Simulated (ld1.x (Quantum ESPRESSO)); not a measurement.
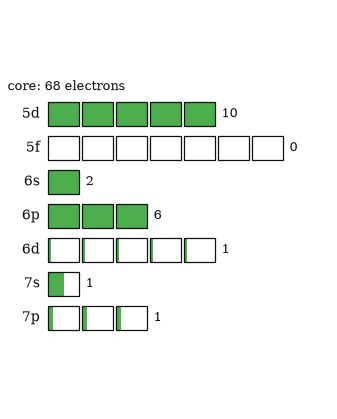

**Figure 1.** The valence shells of the reference configuration: a box for each of the 2l + 1 orbitals, shaded by the share of the shell that is filled, with the electron count at the right.

# Run report: Ac, pseudopotential generation

System: actinium (Ac, Z = 89), core [Xe] 4f14, reference valence 5d10 5f0 6s2 6p6 6d1 7s1 7p1, valence charge 21.
Method: TM potential, PBE, scalar-relativistic, made with ld1.x (Quantum ESPRESSO) 7.5.

## Input file
```
 &input
   title='Ac', zed=89., rel=1, dft='PBE', iswitch=3,
   config='[Rn] 5f0 6d1 7s1 7p1',
   nld=4, rlderiv=2.30, eminld=-8.0, emaxld=5.0, deld=0.04
 /
 &inputp
   pseudotype=2, tm=.true., lloc=2,
   nlcc=.true.,
   file_pseudopw='Ac.UPF', file_wfcaegen='ae.wfc', file_wfcncgen='nc.wfc', file_beta='beta', file_chi='chi'
 /
4
6S  1  0   2.00   0.00  2.10  2.10  0.0
6P  2  1   6.00   0.00  0.75  0.75  0.0
5F  4  3   0.00   0.00  2.05  2.05  0.0
5D  3  2  10.00   0.00  1.35  1.35  0.0
 &test
   configts(1)='5d10 5f0 6s2 6p6 6d1 7s1 7p1'
 /
```

Hardware: 1 CPU thread, shared host.

Command:
```bash
ld1.x < Ac.in > Ac.out
```

## The program's output
```
     Program LD1 v.7.5
     --------------------------- All-electron run ----------------------------

     Ac
     scalar relativistic calculation

     atomic number is 89.00
     dft =PBE   lsd =0 sic =0 latt =0  beta=0.20 tr2=1.0E-14
     Exchange-correlation= PBE
                           (   1   4   3   4   0   0   0)
     mesh =1289 r(mesh) = 100.62127 a.u. xmin = -7.00 dx = 0.01250
     1 Ry =  13.60569312 eV, c = 137.03599908

     n l     nl                  e(Ry)          e(Ha)          e(eV)
     1 0     1S 1( 2.00)     -7873.6154     -3936.8077   -107125.9954
     2 0     2S 1( 2.00)     -1453.5909      -726.7954    -19777.1117
     2 1     2P 1( 6.00)     -1220.0238      -610.0119    -16599.2697
     3 0     3S 1( 2.00)      -362.5519      -181.2760     -4932.7703
     3 1     3P 1( 6.00)      -297.1749      -148.5875     -4043.2708
     4 0     4S 1( 2.00)       -90.1605       -45.0803     -1226.6967
     4 1     4P 1( 6.00)       -68.7884       -34.3942      -935.9135
     3 2     3D 1(10.00)      -237.7201      -118.8600     -3234.3465
     5 0     5S 1( 2.00)       -19.4120        -9.7060      -264.1139
     5 1     5P 1( 6.00)       -12.9696        -6.4848      -176.4601
     4 2     4D 1(10.00)       -46.3467       -23.1734      -630.5791
     6 0     6S 1( 2.00)        -3.0798        -1.5399       -41.9021
     5 2     5D 1(10.00)        -5.9865        -2.9932       -81.4501
     4 3     4F 1(14.00)       -22.2036       -11.1018      -302.0947
     6 1     6P 1( 6.00)        -1.5730        -0.7865       -21.4023
     5 3     5F 1( 0.00)        -0.0860        -0.0430        -1.1705
     6 2     6D 1( 1.00)        -0.2347        -0.1173        -3.1932
     7 0     7S 1( 1.00)        -0.3447        -0.1724        -4.6899
     7 1     7P 1( 1.00)        -0.1303        -0.0651        -1.7727

     final scf error:  8.4E-15 reached in  31 iterations

     Etot =  -51407.553484 Ry,  -25703.776742 Ha, -699435.396901 eV

     Ekin =   59735.128975 Ry,   29867.564488 Ha,  812737.833499 eV
     Encl = -129515.658417 Ry,  -64757.829209 Ha,-1762150.303046 eV
     Eh   =   19262.474612 Ry,    9631.237306 Ha,  262079.318365 eV
     Exc  =    -889.498654 Ry,    -444.749327 Ha,  -12102.245719 eV

     normalization and overlap integrals

     s(1S/1S) =  1.000000  <r> =   0.0143  <r2> =    0.0003  r(max) =   0.0086
     s(2S/2S) =  1.000000  <r> =   0.0602  <r2> =    0.0043  r(max) =   0.0510
     s(2P/2P) =  1.000000  <r> =   0.0556  <r2> =    0.0038  r(max) =   0.0428
     s(3S/3S) =  1.000000  <r> =   0.1552  <r2> =    0.0276  r(max) =   0.1439
     s(3P/3P) =  1.000000  <r> =   0.1588  <r2> =    0.0293  r(max) =   0.1457
     s(4S/4S) =  1.000000  <r> =   0.3376  <r2> =    0.1286  r(max) =   0.3203
     s(4P/4P) =  1.000000  <r> =   0.3625  <r2> =    0.1492  r(max) =   0.3409
     s(3D/3D) =  1.000000  <r> =   0.1442  <r2> =    0.0243  r(max) =   0.1193
     s(5S/5S) =  1.000000  <r> =   0.7139  <r2> =    0.5696  r(max) =   0.6780
     s(5P/5P) =  1.000000  <r> =   0.8046  <r2> =    0.7266  r(max) =   0.7493
     s(4D/4D) =  1.000000  <r> =   0.3773  <r2> =    0.1639  r(max) =   0.3452
     s(6S/6S) =  1.000000  <r> =   1.5987  <r2> =    2.8544  r(max) =   1.4533
     s(5D/5D) =  1.000000  <r> =   0.9606  <r2> =    1.0494  r(max) =   0.8597
     s(4F/4F) =  1.000000  <r> =   0.3787  <r2> =    0.1688  r(max) =   0.3009
     s(6P/6P) =  1.000000  <r> =   1.9688  <r2> =    4.3601  r(max) =   1.7531
     s(5F/5F) =  1.000000  <r> =   2.0349  <r2> =    5.7221  r(max) =   1.2666
     s(6D/6D) =  1.000000  <r> =   3.4040  <r2> =   13.7241  r(max) =   2.5828
     s(7S/7S) =  1.000000  <r> =   4.2587  <r2> =   20.4329  r(max) =   3.7112
     s(7P/7P) =  1.000000  <r> =   6.0400  <r2> =   41.3928  r(max) =   5.1365

     ------------------------ End of All-electron run ------------------------

     --------------------- Generating NC pseudopotential ---------------------

      Generating local pot.: lloc=2, matching radius rcloc =   1.3500

      Computing core charge for nlcc:

       r > 0.70 : true rho core
       r < 0.70 : rho core = a sin(br)/r    a=  51.91  b=   3.51

      Integrated core pseudo-charge :  19.61

      Wfc   6S  rcut= 2.088  Using Troullier-Martins method

      Wfc   6P  rcut= 0.749  Using Troullier-Martins method

      Wfc   5F  rcut= 2.037  Using Troullier-Martins method

       Warning: n=2, l=1 expected 0 nodes, found 1
       Setting wfc to zero for this iteration
       (This warning will only be printed once per wavefunction)

       Warning: n=2, l=0 expected 1 nodes, found 2
       Setting wfc to zero for this iteration
       (This warning will only be printed once per wavefunction)

     ------------------- End of pseudopotential generation -------------------

     --------------------------- All-electron run ----------------------------

     Ac
     scalar relativistic calculation

     atomic number is 89.00
     dft =PBE   lsd =0 sic =0 latt =0  beta=0.20 tr2=1.0E-14
     Exchange-correlation= PBE
                           (   1   4   3   4   0   0   0)
     mesh =1289 r(mesh) = 100.62127 a.u. xmin = -7.00 dx = 0.01250
     1 Ry =  13.60569312 eV, c = 137.03599908

     n l     nl                  e(Ry)          e(Ha)          e(eV)
     1 0     1S 1( 2.00)     -7873.6154     -3936.8077   -107125.9954
     2 0     2S 1( 2.00)     -1453.5909      -726.7954    -19777.1117
     2 1     2P 1( 6.00)     -1220.0238      -610.0119    -16599.2697
     3 0     3S 1( 2.00)      -362.5519      -181.2760     -4932.7703
     3 1     3P 1( 6.00)      -297.1749      -148.5875     -4043.2708
     4 0     4S 1( 2.00)       -90.1605       -45.0803     -1226.6967
     4 1     4P 1( 6.00)       -68.7884       -34.3942      -935.9135
     3 2     3D 1(10.00)      -237.7201      -118.8600     -3234.3465
     5 0     5S 1( 2.00)       -19.4120        -9.7060      -264.1139
     5 1     5P 1( 6.00)       -12.9696        -6.4848      -176.4601
     4 2     4D 1(10.00)       -46.3467       -23.1734      -630.5791
     6 0     6S 1( 2.00)        -3.0798        -1.5399       -41.9021
     5 2     5D 1(10.00)        -5.9865        -2.9932       -81.4501
     4 3     4F 1(14.00)       -22.2036       -11.1018      -302.0947
     6 1     6P 1( 6.00)        -1.5730        -0.7865       -21.4023
     5 3     5F 1( 0.00)        -0.0860        -0.0430        -1.1705
     6 2     6D 1( 1.00)        -0.2347        -0.1173        -3.1932
     7 0     7S 1( 1.00)        -0.3447        -0.1724        -4.6899
     7 1     7P 1( 1.00)        -0.1303        -0.0651        -1.7727

     final scf error:  8.4E-15 reached in  31 iterations

     Etot =  -51407.553484 Ry,  -25703.776742 Ha, -699435.396901 eV

     Ekin =   59735.128975 Ry,   29867.564488 Ha,  812737.833499 eV
     Encl = -129515.658417 Ry,  -64757.829209 Ha,-1762150.303046 eV
     Eh   =   19262.474612 Ry,    9631.237306 Ha,  262079.318365 eV
     Exc  =    -889.498654 Ry,    -444.749327 Ha,  -12102.245719 eV

     normalization and overlap integrals

     s(1S/1S) =  1.000000  <r> =   0.0143  <r2> =    0.0003  r(max) =   0.0086
     s(2S/2S) =  1.000000  <r> =   0.0602  <r2> =    0.0043  r(max) =   0.0510
     s(2P/2P) =  1.000000  <r> =   0.0556  <r2> =    0.0038  r(max) =   0.0428
     s(3S/3S) =  1.000000  <r> =   0.1552  <r2> =    0.0276  r(max) =   0.1439
     s(3P/3P) =  1.000000  <r> =   0.1588  <r2> =    0.0293  r(max) =   0.1457
     s(4S/4S) =  1.000000  <r> =   0.3376  <r2> =    0.1286  r(max) =   0.3203
     s(4P/4P) =  1.000000  <r> =   0.3625  <r2> =    0.1492  r(max) =   0.3409
     s(3D/3D) =  1.000000  <r> =   0.1442  <r2> =    0.0243  r(max) =   0.1193
     s(5S/5S) =  1.000000  <r> =   0.7139  <r2> =    0.5696  r(max) =   0.6780
     s(5P/5P) =  1.000000  <r> =   0.8046  <r2> =    0.7266  r(max) =   0.7493
     s(4D/4D) =  1.000000  <r> =   0.3773  <r2> =    0.1639  r(max) =   0.3452
     s(6S/6S) =  1.000000  <r> =   1.5987  <r2> =    2.8544  r(max) =   1.4533
     s(5D/5D) =  1.000000  <r> =   0.9606  <r2> =    1.0494  r(max) =   0.8597
     s(4F/4F) =  1.000000  <r> =   0.3787  <r2> =    0.1688  r(max) =   0.3009
     s(6P/6P) =  1.000000  <r> =   1.9688  <r2> =    4.3601  r(max) =   1.7531
     s(5F/5F) =  1.000000  <r> =   2.0349  <r2> =    5.7221  r(max) =   1.2666
     s(6D/6D) =  1.000000  <r> =   3.4040  <r2> =   13.7241  r(max) =   2.5828
     s(7S/7S) =  1.000000  <r> =   4.2587  <r2> =   20.4329  r(max) =   3.7112
     s(7P/7P) =  1.000000  <r> =   6.0400  <r2> =   41.3928  r(max) =   5.1365

     ------------------------ End of All-electron run ------------------------

     Computing logarithmic derivative in   2.29362

       Warning: n=4, l=2 expected 1 nodes, found 0
       Setting wfc to zero for this iteration
       (This warning will only be printed once per wavefunction)

       Warning: n=3, l=2 expected 0 nodes, found 1
       Setting wfc to zero for this iteration
       (This warning will only be printed once per wavefunction)

       Warning: n=1, l=0 expected 0 nodes, found 2
       Setting wfc to zero for this iteration
       (This warning will only be printed once per wavefunction)

       Warning: n=3, l=1 expected 1 nodes, found 2
       Setting wfc to zero for this iteration
       (This warning will only be printed once per wavefunction)

 %%%%%%%%%%%%%%%%%%%%%%%%%%%%%%%%%%%%%%%%%%%%%%%%%%%%%%%%%%%%%%%%%%%%%%%%%%%%%%
     Error in routine run_pseudo (1):
     Errors in PS-KS equation
 %%%%%%%%%%%%%%%%%%%%%%%%%%%%%%%%%%%%%%%%%%%%%%%%%%%%%%%%%%%%%%%%%%%%%%%%%%%%%%

     stopping ...
```

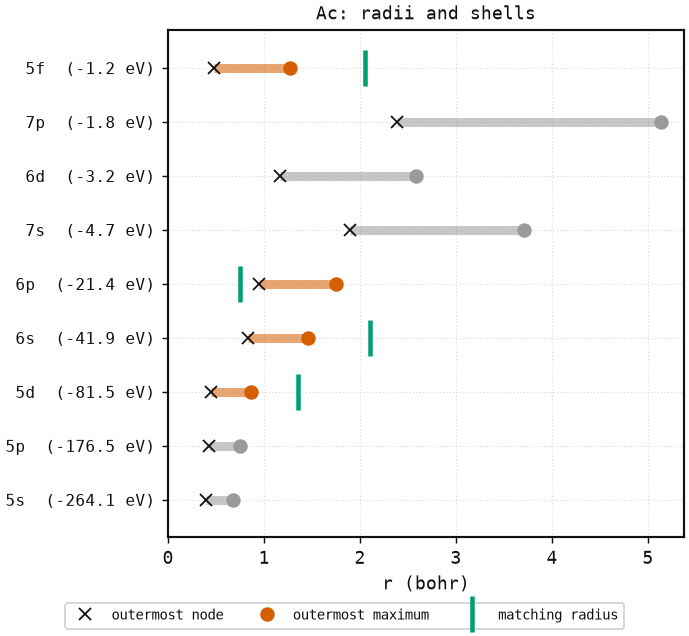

**Figure 2.** Outer shells of the all-electron reference atom: each bar runs from the outermost node (or the nucleus) to the outermost maximum of u(r); the tick is the radius chosen for the pseudo-wave. Shells without a tick have no pseudo-wave of their own. Levels, nodes and maxima are from ld1.x, scalar-relativistic.

- Radii against the shells: 5d: 1.35 bohr, outside the maximum; 6s: 2.10 bohr, outside the maximum; 6p: 0.75 bohr, inside the outermost node; 5f: 2.05 bohr, outside the maximum.

## Outcome

| quantity | value |
| --- | --- |
| outcome | ended with an error |
| wall time | 0.65 s |

## What went wrong

The generator stopped with the message “run_pseudo: Errors in PS-KS equation”. In words: the pseudo-atom solver did not find the valence states with the expected number of nodes, which is the usual sign of a ghost state. The 6p radius (0.750 bohr) lies inside the outermost all-electron node (0.951 bohr).
